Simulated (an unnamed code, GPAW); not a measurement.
## 2H-VOSe under W2COS MXene, AA' in an electric field

Aim: the dipole that a field along the normal induces in 2H-VOSe under W2COS MXene, AA'.

Calculated with GPAW 26.7.0 and the unnamed code; unnamed-code plane waves; layer without images along its normal, relaxation of atoms and in-plane cell, with D3(BJ) dispersion; PAW set soft_1, in the first sound run; inputs show where later runs differ.

## Step 1: The structure

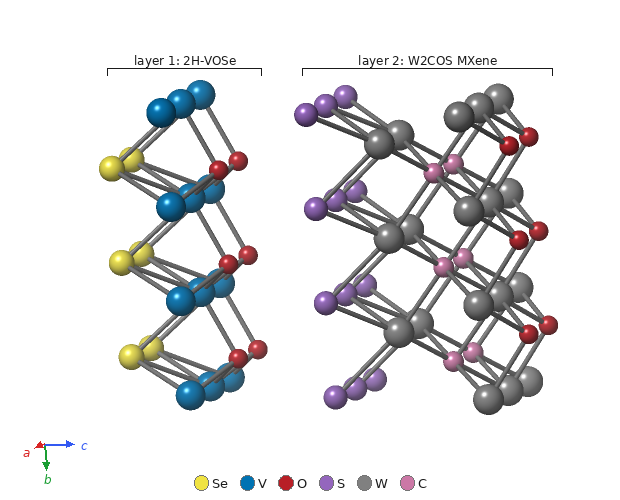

Start, viewed from the side, with the c axis across the page; selenium yellow, vanadium blue, oxygen red, sulfur purple, tungsten grey, carbon pink. 2×3×1 cells are drawn. Bonds to atoms that aren't drawn are left out. Some periodic images of atoms are drawn too.

The cell holds 8 atoms: 1 Se, 1 V, 2 O, 1 S, 2 W and 1 C. Cell: a = 3.099 Å, b = 3.099 Å, c = 27.205 Å, α = 90.0°, β = 90.0°, γ = 120.0°. Regions: layer 1: 2H-VOSe, 3 atoms (1 Se, 1 V and 1 O); layer 2: W2COS MXene, 5 atoms (1 S, 2 W, 1 C and 1 O). Vacuum lies along c.

## Step 2: Relaxation

Forces are removed first; all later runs use this geometry.

input.yaml reads:

```yaml
crystal:
  lattice:
    - [3.099061, 0.0, 0.0]
    - [-1.5495305, 2.6838655539, 0.0]
    - [0.0, 0.0, 27.2050530488]
  atoms:
    - { symbol: Se, position: [0.3333333333, 0.6666666667, 0.2940630178] }
    - { symbol: V, position: [0.0, 0.0, 0.3637792385], spin: 1.0 }
    - { symbol: O, position: [0.3333333333, 0.6666666667, 0.4020508538] }
    - { symbol: S, position: [0.0, 0.0, 0.5104865917] }
    - { symbol: W, position: [0.6666666667, 0.3333333333, 0.5745129223] }
    - { symbol: C, position: [0.3333333333, 0.6666666667, 0.6198428369] }
    - { symbol: W, position: [0.0, 0.0, 0.6651727513] }
    - { symbol: O, position: [0.6666666667, 0.3333333333, 0.7059369822] }
  periodic: [true, true, false]
magnetization:
  spin_polarized: true
kpoints:
  mp_grid: { grid: [12, 12, 1] }
hamiltonian:
  xc: pbe
  dispersion: d3bj
  pseudopotentials: { kind: paw, paw: { folder: soft_1 } }
scf:
  occupations: { method: fermi_dirac, width: 0.05 }
relax:
  f_tol: 0.01
  max_steps: 90
  cell: {}
```

Command:

```
$ dft run input.yaml --threads 4 --pin off --max-ram 8192MiB --backend cpu --events-out ev --progress --plain --runs-dir out
```

Numbers of over 12 decimals in the logs are rounded to 6 here.

Log:

```text
Warning: crystal.periodic: the lattice vector that does not repeat stood 0.000° off the slab's normal, 27.205 Å along it as the deck builds it. The run solves the slab on a vector along the normal, 46.210 Å long, with every atom where it was (on the deck's vector they left 16.00 Å outside them, and the widest stretch free of ions among them is 2.95 Å). A fractional position that the run reports is one of the run's ce [...]
crystal.periodic: the lattice vector that does not repeat stood 0.000° off the slab's normal, 27.205 Å along it as the deck builds it. The run solves the slab on a vector along the normal, 46.210 Å long, with every atom where it was (on the deck's vector they left 16.00 Å outside them, and the widest stretch free of ions among them is 2.95 Å). A fractional position that the run reports is one of the run's cell, which [...]
Engine: dft, aarch64-unknown-linux-gnu
Pseudopotentials: kind: paw
Pseudopotential: Se, paw, valence charge 16, recommended cutoff 420 eV (normal), soft_1/Se.paw
Pseudopotential: V, paw, valence charge 13, recommended cutoff 420 eV (normal), soft_1/V.paw
Pseudopotential: O, paw, valence charge 6, recommended cutoff 420 eV (normal), soft_1/O.paw
Pseudopotential: S, paw, valence charge 6, recommended cutoff 420 eV (normal), soft_1/S.paw
Pseudopotential: W, paw, valence charge 14, recommended cutoff 420 eV (normal), soft_1/W.paw
Pseudopotential: C, paw, valence charge 4, recommended cutoff 420 eV (normal), soft_1/C.paw
Functional definition: PBE
  parameter kappa = 0.804
  parameter beta = 0.066725
  exchange = pbe_x(kappa = kappa, mu = beta*pi^2/3)
  correlation = pbe_c(beta = beta)
Crystal: 8 atoms, lattice volume = 384.351 Å³
Basis set: ecut = 420 eV, 7487 PW (Γ), exchange–correlation on 48×48×640 points (8 copies of the dense FFT grid, shifted against one another)
Bands: 48, of which v1, the nominal top of the filled ones, is band 40 counted from 1 (39 counted from 0)
Symmetry: 6 space group operations
Space group: P3m1 (ITA 156), of the structure as read, at distance tolerance 7.3e-5 Å
Magnetic group: BNS 156.49 (UNI 1279), of the structure as read, at distance tolerance 7.3e-5 Å
k-points: 19 of 144 (time reversal used)
Non-local potential: Se, projectors of the file, l = 0: 2, l = 1: 2, l = 2: 3, l = 3: 1
Non-local potential: V, projectors of the file, l = 0: 3, l = 1: 2, l = 2: 3, l = 3: 1
Non-local potential: O, projectors of the file, l = 0: 2, l = 1: 2, l = 2: 1
Non-local potential: S, projectors of the file, l = 0: 2, l = 1: 2, l = 2: 1
Non-local potential: W, projectors of the file, l = 0: 3, l = 1: 2, l = 2: 2, l = 3: 1
Non-local potential: C, projectors of the file, l = 0: 2, l = 1: 2, l = 2: 1
PAW form: soft (Blöchl's): semilocal exchange-correlation on the pseudo side does not see the compensation charge
PAW one-centre angular grid: Se, 590 points (default); XC on 64 Gauss nodes
PAW one-centre angular grid: V, 590 points (default); XC on 64 Gauss nodes
PAW one-centre angular grid: O, 110 points (default); XC on 64 Gauss nodes
PAW one-centre angular grid: S, 110 points (default); XC on 64 Gauss nodes
PAW one-centre angular grid: W, 590 points (default); XC on 64 Gauss nodes
PAW one-centre angular grid: C, 110 points (default); XC on 64 Gauss nodes
Starting moments: Σ|m| = 1 μB on 1 of 8 sites
Initial wavefunctions: pseudopotential atomic-orbital guess
Functional: x = pbe(κ = 0.804, μ = 0.219515), c = pbe(β = 0.066725)
SCF iter   1: F=—  HF=-31450.993190 eV  |F-HF|=—  |Δ(HF+E_count)|=         —  Δρ=3.66e-2 (↑3.66e-2 ↓3.50e-2)  dr2=3.35e1  dr2_m=8.14e-2  M=0.558 μB ∫|m|=0.835 μB  β_m=0.30  ethr=3.10e-3  ⟨swp⟩=14.1  Hψ=11833  notcnv=0
Mixer restart at iter 1: flushing history
preconditioner: auto → LDOS  [metal: Δε(μ)=0.006 eV  Ē_g=9.348 eV  σ=0.050 eV  W_gap=0.03  n_scr=30 (ndim 8)  ℏωp=12.7 eV  f_vac=0.684  D(μ)=4.71/eV (n_scr^D=20)]
spin=Collinear: LDOS preconditioning applied to the charge; magnetization (m = ρ↑ − ρ↓) channel mixes plain (no charge-response kernel on spin).
SCF iter   2: F=—  HF=-31446.737490 eV  |F-HF|=—  |Δ(HF+E_count)|=    4.26e0  Δρ=2.10e-2 (↑2.10e-2 ↓2.02e-2)  dr2=1.53e1  dr2_m=3.11e-2  M=0.599 μB ∫|m|=0.865 μB  β_m=0.50  ethr=3.10e-3  ⟨swp⟩=3.5  Hψ=4012  notcnv=0  defer=39
SCF iter   3: F=—  HF=-31444.706205 eV  |F-HF|=—  |Δ(HF+E_count)|=    2.03e0  Δρ=5.16e-3 (↑4.39e-3 ↓5.16e-3)  dr2=1.85e-1  dr2_m=3.58e-3  M=0.729 μB ∫|m|=0.924 μB  β_m=0.57  ethr=3.10e-3  ⟨swp⟩=4.1  Hψ=4296  notcnv=0  defer=39
SCF iter   4: F=—  HF=-31444.718716 eV  |F-HF|=—  |Δ(HF+E_count)|=         —  Δρ=1.92e-3 (↑1.66e-3 ↓1.92e-3)  dr2=3.59e-2  dr2_m=1.33e-3  M=0.740 μB ∫|m|=0.939 μB  β_m=0.57  ethr=2.34e-4  ⟨swp⟩=4.8  Hψ=4846  notcnv=0  defer=23
SCF iter   5: F=—  HF=-31444.723309 eV  |F-HF|=—  |Δ(HF+E_count)|=   4.59e-3  Δρ=1.02e-3 (↑7.29e-4 ↓1.02e-3)  dr2=1.75e-2  dr2_m=7.35e-4  M=0.755 μB ∫|m|=0.960 μB  β_m=0.77  ethr=4.55e-5  ⟨swp⟩=2.9  Hψ=3465  notcnv=0  defer=22
SCF iter   6: F=—  HF=-31444.726778 eV  |F-HF|=—  |Δ(HF+E_count)|=   3.47e-3  Δρ=2.81e-4 (↑2.45e-4 ↓2.81e-4)  dr2=7.37e-3  dr2_m=7.74e-5  M=0.767 μB ∫|m|=0.980 μB  β_m=0.75  ethr=2.22e-5  ⟨swp⟩=3.1  Hψ=3245  notcnv=0  defer=21
SCF iter   7: F=—  HF=-31444.726853 eV  |F-HF|=—  |Δ(HF+E_count)|=   7.49e-5  Δρ=9.83e-5 (↑6.96e-5 ↓9.83e-5)  dr2=1.38e-3  dr2_m=2.90e-6  M=0.767 μB ∫|m|=0.984 μB  β_m=0.68  ethr=9.33e-6  ⟨swp⟩=2.6  Hψ=2577  notcnv=0  defer=21
SCF iter   8: F=—  HF=-31444.726834 eV  |F-HF|=—  |Δ(HF+E_count)|=   1.89e-5  Δρ=6.31e-5 (↑4.23e-5 ↓6.31e-5)  dr2=6.48e-5  dr2_m=5.21e-6  M=0.765 μB ∫|m|=0.983 μB  β_m=0.74  ethr=1.75e-6  ⟨swp⟩=3.0  Hψ=2899  notcnv=0  defer=21
SCF iter   9: F=—  HF=-31444.726855 eV  |F-HF|=—  |Δ(HF+E_count)|=   2.06e-5  Δρ=2.61e-5 (↑2.61e-5 ↓2.39e-5)  dr2=3.08e-5  dr2_m=1.77e-6  M=0.765 μB ∫|m|=0.982 μB  β_m=0.87  ethr=8.20e-8  ⟨swp⟩=3.2  Hψ=3862  notcnv=0  defer=21
SCF iter  10: F=—  HF=-31444.726856 eV  |F-HF|=—  |Δ(HF+E_count)|=   1.06e-6  Δρ=9.96e-6 (↑7.66e-6 ↓9.96e-6)  dr2=1.37e-6  dr2_m=5.36e-8  M=0.764 μB ∫|m|=0.981 μB  β_m=0.81  ethr=3.90e-8  ⟨swp⟩=2.8  Hψ=2667  notcnv=0  defer=21
SCF iter  11: F=—  HF=-31444.726856 eV  |F-HF|=—  |Δ(HF+E_count)|=   5.74e-7  Δρ=3.52e-6 (↑2.67e-6 ↓3.52e-6)  dr2=1.69e-7  dr2_m=1.34e-8  M=0.764 μB ∫|m|=0.981 μB  β_m=0.82  ethr=1.73e-9  ⟨swp⟩=3.4  Hψ=3668  notcnv=0  defer=21
SCF iter  12: F=—  HF=-31444.726857 eV  |F-HF|=—  |Δ(HF+E_count)|=   1.14e-7  Δρ=1.46e-6 (↑1.14e-6 ↓1.46e-6)  dr2=4.21e-8  dr2_m=4.44e-9  M=0.764 μB ∫|m|=0.981 μB  β_m=0.86  ethr=2.14e-10  ⟨swp⟩=3.2  Hψ=3870  notcnv=0  defer=21
[...]
relax step   6: F+E_penalty+E_count = -31445.35711383 eV  Δ(F+E_penalty+E_count) = -4.743e-4 eV  max|allowed force component| = 4.233e-2 eV/Å  Δτ_max = 0.0249 Å  P = +0.038 N/m  Ω = 386.118 Å³  energy of the carried Pulay correction = -7.065e-4 eV  fix = [c, alpha, beta]  reactions: c +0.000 N/m  (9 SCF iters, dr2 threshold 1.84e-7 eV, accepted)
[...]
relax step   7: F+E_penalty+E_count = -31445.35722824 eV  Δ(F+E_penalty+E_count) = -1.144e-4 eV  max|allowed force component| = 2.003e-2 eV/Å  Δτ_max = 0.0113 Å  P = +0.027 N/m  Ω = 386.052 Å³  energy of the carried Pulay correction = -6.800e-4 eV  fix = [c, alpha, beta]  reactions: c +0.000 N/m  (9 SCF iters, dr2 threshold 1.12e-7 eV, accepted)
[...]
relax step   8: F+E_penalty+E_count = -31445.35723065 eV  Δ(F+E_penalty+E_count) = -2.417e-6 eV  max|allowed force component| = 5.346e-3 eV/Å  Δτ_max = 0.0010 Å  P = -0.007 N/m  Ω = 386.089 Å³  energy of the carried Pulay correction = -6.950e-4 eV  fix = [c, alpha, beta]  reactions: c -0.000 N/m  (6 SCF iters, dr2 threshold 2.51e-8 eV, accepted)
Initial wavefunctions: pseudopotential atomic-orbital guess (no wavefunctions were taken with the density)
iter 1 solved again at ethr=2.68e-7 eV; its pass at ethr=3.10e-3 eV (dr2=2.11e-4 eV) is discarded
SCF iter   1: F=—  HF=-31445.354582 eV  |F-HF|=—  |Δ(HF+E_count)|=         —  Δρ=5.11e-5 (↑5.11e-5 ↓4.85e-5)  dr2=1.18e-6  dr2_m=1.94e-8  M=0.610 μB ∫|m|=0.748 μB  β_m=0.65  ethr=2.68e-7  ⟨swp⟩=7.1  Hψ=21680  notcnv=0
preconditioner: auto → LDOS  [metal: Δε(μ)=0.025 eV  Ē_g=8.447 eV  σ=0.050 eV  W_gap=0.13  n_scr=26 (ndim 8)  ℏωp=12.7 eV  f_vac=0.707  D(μ)=3.16/eV (n_scr^D=16)]
spin=Collinear: LDOS preconditioning applied to the charge; magnetization (m = ρ↑ − ρ↓) channel mixes plain (no charge-response kernel on spin).
SCF iter   2: F=—  HF=-31445.357219 eV  |F-HF|=—  |Δ(HF+E_count)|=   2.64e-3  Δρ=1.79e-5 (↑1.79e-5 ↓1.71e-5)  dr2=3.01e-7  dr2_m=2.96e-9  M=0.610 μB ∫|m|=0.748 μB  β_m=0.60  ethr=1.50e-9  ⟨swp⟩=4.7  Hψ=5516  notcnv=0
SCF iter   3: F=—  HF=-31445.357894 eV  |F-HF|=—  |Δ(HF+E_count)|=   6.75e-4  Δρ=3.59e-6 (↑3.59e-6 ↓3.44e-6)  dr2=9.20e-8  dr2_m=1.62e-10  M=0.610 μB ∫|m|=0.748 μB  β_m=0.55  ethr=3.81e-10  ⟨swp⟩=3.8  Hψ=3578  notcnv=0
SCF iter   4: F=—  HF=-31445.357962 eV  |F-HF|=—  |Δ(HF+E_count)|=   6.77e-5  Δρ=7.13e-7 (↑7.13e-7 ↓6.47e-7)  dr2=8.12e-9  dr2_m=1.16e-10  M=0.610 μB ∫|m|=0.748 μB  β_m=0.53  ethr=1.16e-10  ⟨swp⟩=3.2  Hψ=3051  notcnv=0
SCF iter   5: F=—  HF=-31445.357968 eV  |F-HF|=—  |Δ(HF+E_count)|=   6.17e-6  Δρ=2.63e-7 (↑2.63e-7 ↓2.05e-7)  dr2=6.82e-10  dr2_m=8.19e-11  M=0.610 μB ∫|m|=0.748 μB  β_m=0.59  ethr=1.03e-11  ⟨swp⟩=3.4  Hψ=3732  notcnv=0
SCF iter   6: F=—  HF=-31445.358006 eV  |F-HF|=—  |Δ(HF+E_count)|=   3.83e-5  Δρ=1.20e-7 (↑1.20e-7 ↓9.55e-8)  dr2=2.74e-10  dr2_m=1.89e-11  M=0.610 μB ∫|m|=0.748 μB  β_m=0.61  ethr=1.00e-12  ⟨swp⟩=6.2  Hψ=5928  notcnv=0
SCF iter   7: F=—  HF=-31445.358006 eV  |F-HF|=—  |Δ(HF+E_count)|=   1.20e-7  Δρ=5.79e-8 (↑5.79e-8 ↓5.71e-8)  dr2=4.97e-11  dr2_m=6.93e-12  M=0.610 μB ∫|m|=0.748 μB  β_m=0.73  ethr=1.00e-12  ⟨swp⟩=2.8  Hψ=2627  notcnv=0
SCF iter   8: F=—  HF=-31445.358006 eV  |F-HF|=—  |Δ(HF+E_count)|=   5.40e-8  Δρ=3.22e-8 (↑3.22e-8 ↓2.38e-8)  dr2=1.95e-11  dr2_m=2.27e-12  M=0.610 μB ∫|m|=0.748 μB  β_m=0.75  ethr=1.00e-12  ⟨swp⟩=1.9  Hψ=2047  notcnv=0
SCF iter   9: F=—  HF=-31445.358006 eV  |F-HF|=—  |Δ(HF+E_count)|=   9.24e-9  Δρ=1.36e-8 (↑1.28e-8 ↓1.36e-8)  dr2=1.93e-12  dr2_m=4.25e-13  M=0.610 μB ∫|m|=0.748 μB  β_m=0.81  ethr=1.00e-12  ⟨swp⟩=1.9  Hψ=2112  notcnv=0
SCF iter  10: F=-31445.358006 eV  HF=-31445.358006 eV  |F-HF|=1.37e-9  |Δ(HF+E_count)|=  7.28e-12  Δρ=5.94e-9 (↑4.80e-9 ↓5.94e-9)  dr2=2.75e-12  dr2_m=3.12e-14  M=0.610 μB ∫|m|=0.748 μB  ethr=1.00e-12  ⟨swp⟩=8.1  Hψ=10917  notcnv=0
SCF 9 converged in 10 iterations: F = -31445.358006 eV  dr2 = 2.75e-12
relax step   9: F+E_penalty+E_count = -31445.35800631 eV  Δ(F+E_penalty+E_count) = -7.757e-4 eV  max|allowed force component| = 5.259e-3 eV/Å  Δτ_max = 0.0000 Å  P = +0.023 N/m  Ω = 386.089 Å³  fix = [c, alpha, beta]  reactions: c +0.000 N/m  stress off target by 2.35e-2 N/m on what of the cell is left free  SCF on the basis re-selected at this cell (its energy is not comparable with the rows above)  (10 SCF iters)
basis re-selected at this cell: Δ(F+E_penalty+E_count) = -7.757e-4 eV, ΔP = +0.030 N/m vs the last step (what re-selecting the basis moved, of the pressure what is left beyond the Pulay correction that the steps carried, after the strain that the cell walked since its last selection, with what the two solves' SCF thresholds leave and, on support functions, any second-order correction that the steps lacked; it is no m [...]
SCF converged after 10 iterations
Magnetization: 0.6097 μB (39.8049 up, 39.1951 down)
Absolute magnetization: 0.7469 μB (∫|ρ↑−ρ↓|, with the PAW one-centre terms)
Spin contamination: 0.0279 ħ² per cell (⟨S²⟩ above its minimum at these occupations)
Per-site moments (μB) at R_I (Å): [(-0.045950, 1.035672), (0.437543, 0.826082), (0.040518, 0.826082), (-1.1935265109343082e-5, 1.010613), (0.000651067, 0.876351), (-0.000439846, 0.865645), (0.000498095, 0.865645), (-0.000385517, 0.876389)]
Free energy (F): -31445.358006 eV
Harris-Foulkes:  -31445.358006 eV  (|F-HF|=1.37e-9)
Internal energy: -31445.332479 eV  (E = F + TS)
E sigma→0 (E₀):  -31445.345243 eV
Entropy (-TS):   -0.025527 eV (-3.191 meV/atom)
Fermi energy:    -5.301529 eV
--- Per-component energies (eV) ---
  E_band       = -2354.370435
  E_kinetic    = 1781.868318
  E_local      = -497688.046963  (includes V_loc(G=0)·N_el)
  E_nonlocal   = -162.265352
  E_hartree    = 247781.798427
  E_xc         = -1015.959494
  E_vxc        = -1023.813115  (∫ρ·V_xc dr)
  E_paw        = -21442.938458  (= ΣΔE_a)
  E_vpaw       = -825.713006  (= ΣTr[D̂ρ^β])
  E_aug_tail   = 0.002493  (compensation charges beyond the density's cutoff)
  E_ewald      = 239302.716349
  E_disp       = -2.507800  (pairwise vdW)
  E_smearing   = -0.025527  (= −TS)
  E_closure    = -0.000000  (closes the sum)
  Σ components = -31445.358006   (vs F -31445.358006, Δ=0.00e0)
--- Forces (eV/Å), atoms counted from 1 ---
  atom   1  Se    -0.00000000    -0.00000000     0.00123971
  atom   2  V     -0.00000000    -0.00000000    -0.00021373
  atom   3  O     -0.00000000    -0.00000000    -0.00082529
  atom   4  S     -0.00000000     0.00000000     0.00034466
  atom   5  W      0.00000000     0.00000000    -0.00277278
  atom   6  C     -0.00000000    -0.00000000     0.00456783
  atom   7  W     -0.00000000     0.00000000     0.00291881
  atom   8  O      0.00000000     0.00000000    -0.00525917
  max |Σ_I F_I| component: 5.09e-8 eV/Å
--- 2D stress c σ (N/m, compression-positive) ---
        0.023470       0.000000       0.000000
       -0.000000       0.023470       0.000000
        0.000000       0.000000       0.000000
  P = ½ c Tr σ = 0.0235 N/m
--- Relaxed structure (8 steps of the walk, 8 accepted, 1 SCFs on fresh bases) ---
  F+E_penalty+E_count = -31445.35800631 eV   max|allowed force component| = 5.259e-3 eV/Å   (the final SCF, on the basis selected at the relaxed cell)
  cell:  # Å, volume = 386.0894 Å³
    - [3.106062, 5.181889758073945e-19, 0]
    - [-1.553031, 2.689929, 0]
    - [0, 0, 46.210106]
  atoms:
    - { symbol: Se, position: [0.333333, 0.666667, 0.184189] }
    - { symbol: V, position: [9.251858538812288e-18, -4.394632805834842e-17, 0.222216] }
    - { symbol: O, position: [0.333333, 0.666667, 0.241507] }
    - { symbol: S, position: [9.251858538811388e-18, -4.394632805834957e-17, 0.299338] }
    - { symbol: W, position: [0.666667, 0.333333, 0.335462] }
    - { symbol: C, position: [0.333333, 0.666667, 0.360112] }
    - { symbol: W, position: [9.251858538811247e-18, -4.394632805834954e-17, 0.383699] }
    - { symbol: O, position: [0.666667, 0.333333, 0.408353] }
```

Wall time 3.8 min (4 threads of Arm Neoverse V1, shared host); peak memory 1.2 GiB; 15 min of CPU time.

Step by step:

```
step  energy less that of the first step (eV)  largest force component (eV/Å)  volume (Å³)
   1                                   0.0000                          2.0534       384.35
   2                                  -0.5084                          1.1539       381.04
   3                                  -0.5721                          1.1171       385.59
   4                                  -0.6222                          0.2997       385.34
   5                                  -0.6298                          0.0543       386.48
   6                                  -0.6303                          0.0423       386.12
   7                                  -0.6304                          0.0200       386.05
   8                                  -0.6304                          0.0053       386.09
  9*                                  -0.6311                          0.0053       386.09
```

Relaxation steps marked * repeat the geometry before them on a plane-wave basis chosen anew for their cell, so energy and pressure can jump there.

The run keeps the 6 symmetry operations that it works with, so distortions that break them were not tested.

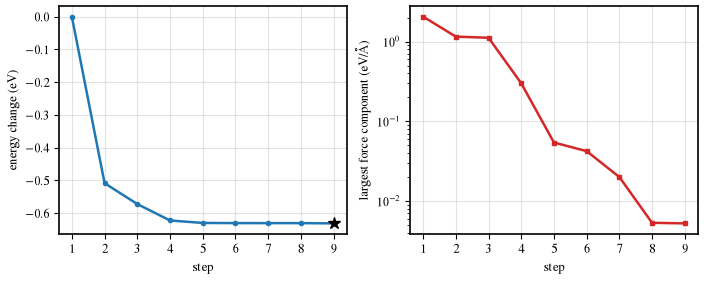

Energy and largest force along the relaxation. Stars mark steps on a basis chosen anew.

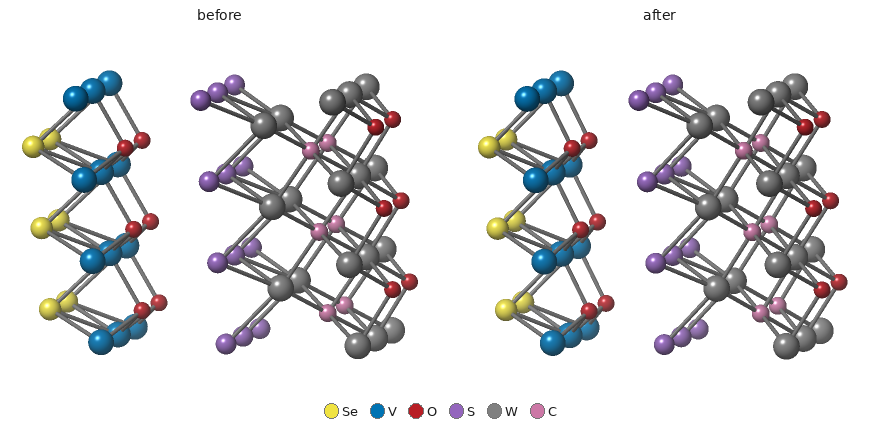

The structure before and after the relaxation, drawn at the same scale. Bonds to atoms that aren't drawn are left out.

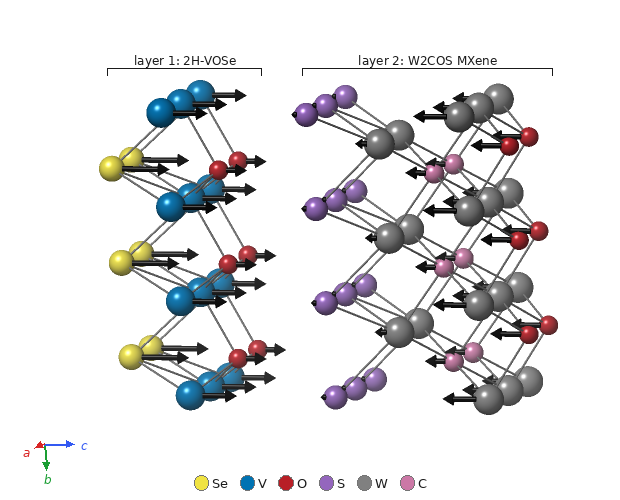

Displacements in the relaxation, exaggerated, measured against the changing cell; the longest in the cell stands for 0.51 Å. Bonds to atoms that aren't drawn are left out. 2×3×1 cells are drawn. Some periodic images of atoms are drawn too.

```
cell as run  before  after  change
      a (Å)   3.099  3.106  +0.2 %
      b (Å)   3.099  3.106  +0.2 %
```

The atoms that moved most (Å, along periodic axes as changes of fractional coordinates times the final cell, across vacuum about the mean position):

```
atom     dx     dy      dz  length
 Se1  0.000  0.000   0.511   0.511
  V2  0.000  0.000   0.372   0.372
  W7  0.000  0.000  -0.365   0.365
  O8  0.000  0.000  -0.335   0.335
  O3  0.000  0.000   0.222   0.222
  C6  0.000  0.000  -0.222   0.222
  W5  0.000  0.000  -0.128   0.128
  S4  0.000  0.000  -0.055   0.055
```

This step gave:

| Item | Value |
| --- | --- |
| free energy | -31445.3580 eV |
| smearing term TS | 0.02553 eV |
| magnetization | 0.6097 μB |
| absolute magnetization | 0.7469 μB |
| site moments | -0.04595, 0.4375, 0.04052, -1.19e-5, 6.51e-4, -4.40e-4, 4.98e-4, -3.86e-4 μB |
| symmetry operations | 6 |

Site moment by atom:

```
atom  site moment (μB)
 Se1            -0.046
  V2             0.438
  O3             0.041
  S4             0.000
  W5             0.001
  C6             0.000
  W7             0.000
  O8             0.000
```

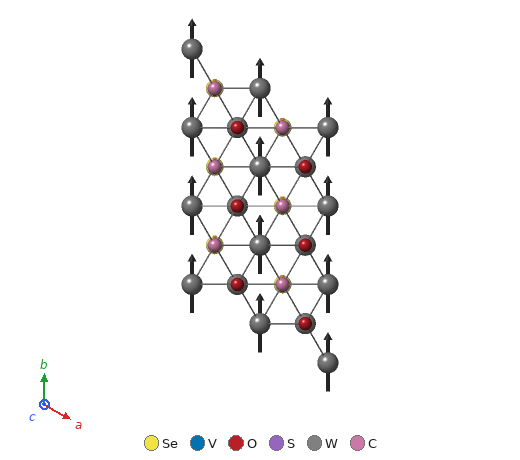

Site moment as arrows, the longest 0.438 μB. Up and down stand for the sign. Arrows give size and sign along the axis of quantisation, drawn up and down the page. Each arrow also spans its atom, so small moments look longer than they are. The two directions have two colours. Bonds to atoms that aren't drawn are left out. V and S lie hidden behind other atoms in this view. 2×3×1 cells are drawn. Some periodic images of atoms are drawn too.

The relaxation lowered the energy of the cell by 0.631 eV.

[end of part 1 of 3]

[Logs are printed without paths, hosts, clocks, repeated set-up lines and the standing remarks that a program may print on its own settings, such as how far it seeks lower states.]

[Hosts, paths, dates, database ids (printed as entryN), source tags and the programs' standing remarks are cut or masked in the printed files.]
